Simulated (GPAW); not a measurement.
## N K ELNES/XANES of rock-salt (TiN)₁₋ₓ(TaN)ₓ at x = 1 from DFT

What does the N K edge look like in rock-salt (TiN)₁₋ₓ(TaN)ₓ at x = 1?

Main program and level: GPAW 26.7.0; X-ray absorption from dipole matrix elements to empty bands, plane-wave PAW PBE, without spin-orbit coupling.

## (1) The starting structure

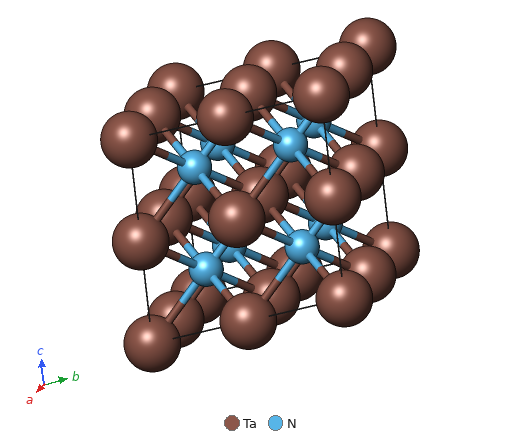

The starting structure, seen slightly off an axis (tantalum brown, nitrogen blue). Bonds to atoms that aren't drawn are left out. Some periodic images of atoms are drawn too.

Coordinates:

```cif
data_structure
_symmetry_space_group_name_H-M 'P 1'
_symmetry_Int_Tables_number 1
_cell_length_a 6.1377
_cell_length_b 6.1377
_cell_length_c 6.1377
_cell_angle_alpha 60.000
_cell_angle_beta 60.000
_cell_angle_gamma 60.000
_cell_volume 163.49
loop_
_atom_site_label
_atom_site_type_symbol
_atom_site_fract_x
_atom_site_fract_y
_atom_site_fract_z
_atom_site_occupancy
Ta1 Ta 0.00000 0.00000 0.00000 1
N2 N 0.75000 0.25000 0.25000 1
Ta3 Ta 0.00000 0.00000 0.50000 1
N4 N 0.75000 0.25000 0.75000 1
Ta5 Ta 0.00000 0.50000 0.00000 1
N6 N 0.75000 0.75000 0.25000 1
Ta7 Ta 0.00000 0.50000 0.50000 1
N8 N 0.75000 0.75000 0.75000 1
Ta9 Ta 0.50000 0.00000 0.00000 1
N10 N 0.25000 0.25000 0.25000 1
Ta11 Ta 0.50000 0.00000 0.50000 1
N12 N 0.25000 0.25000 0.75000 1
Ta13 Ta 0.50000 0.50000 0.00000 1
N14 N 0.25000 0.75000 0.25000 1
Ta15 Ta 0.50000 0.50000 0.50000 1
N16 N 0.25000 0.75000 0.75000 1
```

## (2) Ground state of the crystal

The ground state comes first: it tells whether the system has a gap, which decides how the excited electron is treated.

Contents of scf.py:

```python
import numpy as np
from ase import Atoms
from ase.parallel import parprint, paropen
from gpaw import GPAW, PW, FermiDirac, Mixer, MixerDif, setup_paths
from gpaw.test import gen
setup_paths.insert(0, '.')
gen('N', name='nch1s', xcname='PBE', corehole=(1, 0, 0), write_xml=True)
from gpaw.mpi import world
world.barrier()

atoms = Atoms('TaNTaNTaNTaNTaNTaNTaNTaN',
    cell=[[0, 4.34, 4.34],
     [4.34, 0, 4.34],
     [4.34, 4.34, 0]],
    scaled_positions=[[0, 0, 0],
     [0.75, 0.25, 0.25],
     [0, 0, 0.5],
     [0.75, 0.25, 0.75],
     [0, 0.5, 0],
     [0.75, 0.75, 0.25],
     [0, 0.5, 0.5],
     [0.75, 0.75, 0.75],
     [0.5, 0, 0],
     [0.25, 0.25, 0.25],
     [0.5, 0, 0.5],
     [0.25, 0.25, 0.75],
     [0.5, 0.5, 0],
     [0.25, 0.75, 0.25],
     [0.5, 0.5, 0.5],
     [0.25, 0.75, 0.75]],
    pbc=True)
atoms.calc = calc = GPAW(legacy_gpaw=True, mode=PW(500, force_complex_dtype=True), xc='PBE', setups={1: 'nch1s'},
    kpts={'size': (5, 5, 5), 'gamma': True}, occupations=FermiDirac(0.05),
    charge=0, mixer=Mixer(0.1, 5, 50), maxiter=150,
    convergence={'density': 0.0001, 'eigenstates': 1e-6}, txt='scf.txt')
energy = atoms.get_potential_energy() + calc.get_reference_energy()
ef = calc.get_fermi_level()
out = dict(energy=energy, fermi=ef, forces=atoms.get_forces().tolist())
parprint(f'all-electron energy {energy:.4f} eV, Fermi level {ef:.4f} eV')
ev = np.array([[calc.get_eigenvalues(k, s) for k in range(len(calc.get_ibz_k_points()))] for s in range(calc.get_number_of_spins())])
out['homo'], out['lumo'], out['counts'] = ev[ev < ef].max(), ev[ev > ef].min(), sorted(set((ev < ef).sum((0, 2)).tolist()))
out['filled'] = (ev[:, 0] < ef).sum(1).tolist()
import json
with paropen('out.json', 'w') as f:
    json.dump(out, f)
```

Started as:

```console
> OMP_NUM_THREADS=1 mpirun -n 4 gpaw python scf.py
```

Numbers of over 12 decimals in the logs are rounded to 6 here.

Log:

```text
Input parameters:
  convergence: {density: 0.0001,
                eigenstates: 1e-06}
  kpts: {gamma: True,
         size: (5, 5, 5)}
  maxiter: 150
  mixer: {backend: pulay,
          beta: 0.1,
          method: separate,
          nmaxold: 5,
          weight: 50}
  mode: {ecut: 500.0,
         force_complex_dtype: True,
         name: pw}
  occupations: {fixmagmom: False,
                name: fermi-dirac,
                width: 0.05}
  setups: {1: nch1s}
  xc: PBE

Initialize ...

[... PAW data sets ...]

Reference energy: -3405233.303334  # eV

Spin-paired calculation

[... convergence settings ...]
Symmetries present (total): 8
  [... symmetry matrices ...]

125 k-points: 5 x 5 x 5 Monkhorst-Pack grid
18 k-points in the irreducible part of the Brillouin zone
       k-points in crystal coordinates                weights
   0:     0.00000000    0.00000000    0.00000000          1/125
   1:     0.00000000    0.20000000    0.20000000          2/125
   2:     0.00000000    0.40000000    0.40000000          2/125
   3:     0.20000000   -0.40000000   -0.40000000          4/125
   4:     0.20000000    0.20000000    0.00000000          4/125
   5:     0.20000000    0.20000000    0.20000000          8/125
   6:     0.20000000    0.40000000   -0.40000000          8/125
   7:     0.20000000    0.40000000    0.20000000          8/125
   8:     0.20000000    0.40000000    0.40000000          8/125
   9:     0.40000000   -0.20000000   -0.40000000          8/125
          ...
  17:     0.40000000    0.40000000    0.40000000          8/125

Wave functions: Plane wave expansion
  Cutoff energy: 500.000 eV
  Number of coefficients (min, max): 4111, 4161
  Pulay-stress correction: 0.000000 eV/Ang^3 (de/decut=0.000000)
  Using FFTW library
  Wavefunction extrapolation:
    Improved wavefunction reuse through dual PAW basis

Occupation numbers: Fermi-Dirac:
  width: 0.0500  # eV

Eigensolver
   Davidson(niter=2)

Densities:
  Coarse grid: 32*32*32 grid
  Fine grid: 64*64*64 grid
  Total Charge: 0.000000

Density mixing:
  Method: separate
  Backend: pulay
  Linear mixing parameter: 0.1
  old densities: 5
  Width of damping distribution: 1.1
  Damping of long wavelength oscillations: 50

[... Hamiltonian set-up ...]
Number of atoms: 16
Number of atomic orbitals: 136
Number of bands in calculation: 91
Number of valence electrons: 144
Bands to converge: occupied

... initialized

Initializing position-dependent things.

Density initialized from atomic densities
Creating initial wave functions:
  91 bands from LCAO basis set

                           N
                    N
                      N

               N    Ta    N
              Ta   N
               Ta   N
        Ta    N    Ta

            Ta
              Ta
       Ta

Atomic positions and initial magnetic moments

Positions:
   0 Ta     0.000000    0.000000    0.000000    ( 0.0000,  0.0000,  0.0000)
   1 N      2.170000    4.340000    4.340000    ( 0.0000,  0.0000,  0.0000)
   2 Ta     2.170000    2.170000    0.000000    ( 0.0000,  0.0000,  0.0000)
   3 N      4.340000    6.510000    4.340000    ( 0.0000,  0.0000,  0.0000)
   4 Ta     2.170000    0.000000    2.170000    ( 0.0000,  0.0000,  0.0000)
   5 N      4.340000    4.340000    6.510000    ( 0.0000,  0.0000,  0.0000)
   6 Ta     4.340000    2.170000    2.170000    ( 0.0000,  0.0000,  0.0000)
[...]
13 N      4.340000    2.170000    4.340000    ( 0.0000,  0.0000,  0.0000)
  14 Ta     4.340000    4.340000    4.340000    ( 0.0000,  0.0000,  0.0000)
  15 N      6.510000    4.340000    4.340000    ( 0.0000,  0.0000,  0.0000)

Unit cell:
           periodic     x           y           z      points  spacing
  1. axis:    yes    0.000000    4.340000    4.340000    32     0.1566
  2. axis:    yes    4.340000    0.000000    4.340000    32     0.1566
  3. axis:    yes    4.340000    4.340000    0.000000    32     0.1566

  Lengths:   6.137687   6.137687   6.137687
  Angles:   60.000000  60.000000  60.000000

Effective grid spacing dv^(1/3) = 0.1709

iter:   1  -166.617179
iter:   2  -160.247466   -0.54  -1.01
iter:   3  -154.142308   -0.01  -1.13
iter:   4  -154.500544   -0.80  -1.56
iter:   5  -162.575672   -0.07  -1.62
iter:   6  -154.484868   -0.37  -1.22
iter:   7  -154.713965   -1.44  -2.18
iter:   8  -154.727902   -1.11  -2.09
iter:   9  -154.716366c  -2.20  -2.35
iter:  10  -154.697214c  -3.25  -2.35
iter:  11  -154.692756c  -3.92  -2.43
iter:  12  -154.679487c  -1.98  -2.45
iter:  13  -154.667876c  -3.39  -2.70
iter:  14  -154.664642c  -3.71  -3.02
iter:  15  -154.664709c  -4.89  -3.89
iter:  16  -154.664866c  -5.32  -3.95
iter:  17  -154.664859c  -6.26c -3.95
iter:  18  -154.664755c  -5.49  -3.96
iter:  19  -154.664795c  -6.81c -4.64c

Converged after 19 iterations.

Dipole moment: (-0.000000, 0.000000, 0.000000) |e|*Ang

Energy contributions relative to reference atoms: (reference = -3405233.303334)

Kinetic:       +185.682180
Potential:     -172.856195
External:        +0.000000
XC:            -165.874593
Entropy (-ST):   -0.045175
Local:           -1.593598
SIC:             +0.000000
--------------------------
Free energy:   -154.687382
Extrapolated:  -154.664795

Showing only first 2 kpts
 Kpt  Band  Eigenvalues  Occupancy
  0    70     16.34415    0.60433
  0    71     16.34415    0.60432
  0    72     18.09180    0.00000
  0    73     18.29439    0.00000

  1    70     16.51710    0.02688
  1    71     17.24276    0.00000
  1    72     17.24278    0.00000
  1    73     17.24278    0.00000

Fermi level: 16.30230

No gap
No difference between direct/indirect transitions

Forces in eV/Ang:
  0 Ta   -0.00000   -0.00000   -0.00000
  1 N     0.00000   -0.00000   -0.00000
  2 Ta    0.00000    0.00000    0.00000
  3 N     0.00000    0.00000   -0.00000
  4 Ta    0.00000   -0.00000    0.00000
  5 N     0.00000    0.00000    0.00000
  6 Ta    0.00000    0.00000    0.00000
[...]
13 N     0.00000   -0.00000    0.00000
 14 Ta    0.00000    0.00000    0.00000
 15 N     0.00000   -0.00000   -0.00000
Scalar-relativistic atomic PBE calculation for N (Nitrogen, Z=7)
Core hole in 1s state (1s occupation: 2.0)
300 radial gridpoints.
|------------------------------------------------|
|------------------------------------------------|
[... the atom generator's iteration count ...]

Energy contributions:
-------------------------
Kinetic:      +54.339986
XC:            -6.566540
Potential:   -102.225710
-------------------------
Total:        -54.452265

state      eigenvalue         ekin         rmax
-----------------------------------------------
1s^2.0 :   -14.137683    22.057244        0.148
2s^2.0 :    -0.682897     2.376541        1.013
2p^3.0 :    -0.260504     1.824138        0.974
-----------------------------------------------
(units: Bohr and Hartree)

Generating PAW setup
Kinetic energy of the core from tauc = 44.141722
Cutoffs:
rc(s)=1.140
rc(p)=1.000
rc(d)=1.090
rc(vbar)=1.120
rc(comp)=1.090
rc(nct)=1.140

Kinetic energy of the core states: 44.114489
Charge: 0.0
Core electrons: 2.0
Valence electrons: 5.0
Pseudo-core charge: 0.012446
Shape function alpha=8.417
Pseudo-electron charge 5.019651
state    eigenvalue         norm
--------------------------------
2s(2) :    -0.682897     1.073459
*s    :     0.317103
2p(3) :    -0.260504     0.953429
*p    :     0.739496
*d    :     0.000000
--------------------------------

Diagonalizing with gridspacing h=0.050

state   all-electron     PAW
-------------------------------
2s:      -0.682897    -0.683965
2p:      -0.260504    -0.262602
*d:                    0.047814
*f:                    0.075943
-------------------------------
all-electron energy -3405387.9681 eV, Fermi level 16.3023 eV
```

The job ended after 44 s (4 MPI ranks of AMD EPYC 9R14 (Zen 4), shared host; peak memory 0.35 GiB).

The mesh shows no gap, so the system is treated as a metal and the core electron is put at the Fermi level (neutral cell).

## (3) Cell without a hole, the energy reference

The photon energy needs a difference of total energies, so the cell and mesh of the coming hole run are first run without a hole.

scf.py: that of step 2 with these lines changed.

```diff
@@ -32,3 +32,3 @@
 atoms.calc = calc = GPAW(legacy_gpaw=True, mode=PW(500, force_complex_dtype=True), xc='PBE', setups={1: 'nch1s'},
-    kpts={'size': (5, 5, 5), 'gamma': True}, occupations=FermiDirac(0.05),
+    kpts={'size': (5, 5, 5), 'gamma': True}, occupations=FermiDirac(0.1),
     charge=0, mixer=Mixer(0.1, 5, 50), maxiter=150,
```

Log:

```text
Input parameters:
  convergence: {density: 0.0001,
                eigenstates: 1e-06}
  kpts: {gamma: True,
         size: (5, 5, 5)}
  maxiter: 150
  mixer: {backend: pulay,
          beta: 0.1,
          method: separate,
          nmaxold: 5,
          weight: 50}
  mode: {ecut: 500.0,
         force_complex_dtype: True,
         name: pw}
  occupations: {fixmagmom: False,
                name: fermi-dirac,
[...]
2s(2) :    -0.682897     1.073459
*s    :     0.317103
2p(3) :    -0.260504     0.953429
*p    :     0.739496
*d    :     0.000000
--------------------------------

Diagonalizing with gridspacing h=0.050

state   all-electron     PAW
-------------------------------
2s:      -0.682897    -0.683965
2p:      -0.260504    -0.262602
*d:                    0.047814
*f:                    0.075943
-------------------------------
all-electron energy -3405387.9686 eV, Fermi level 16.3007 eV
[key lines of the parts left out:]
Converged after 24 iterations.
Dipole moment: (-0.000000, 0.000000, 0.000000) |e|*Ang
Free energy:   -154.754639
Fermi level: 16.30072
```

Elapsed: 51 s, on 4 MPI ranks; peak memory 0.35 GiB; 3.4 min of CPU time.

Reference energy: -3405387.969 eV with the cores included.

[end of part 1 of 2]

[Banner, clock and machine lines of the logs are left out without a mark of their own.]

[Logs are printed without paths, hosts, clocks, repeated set-up lines and the standing remarks that a program may print on its own settings, such as how far it seeks lower states.]

[Hosts, paths, dates, database ids (printed as entryN), source tags and the programs' standing remarks are cut or masked in the printed files.]

[Lists of maxima count a maximum above −3 eV only where it reaches 4 % of the highest in the window and stands out from its surroundings by 2 % of it (1.5 % where it reaches 55 %); shoulders and weaker maxima are passed over, and of the rest the first, up to two pre-edge ones and the few strongest are named.]
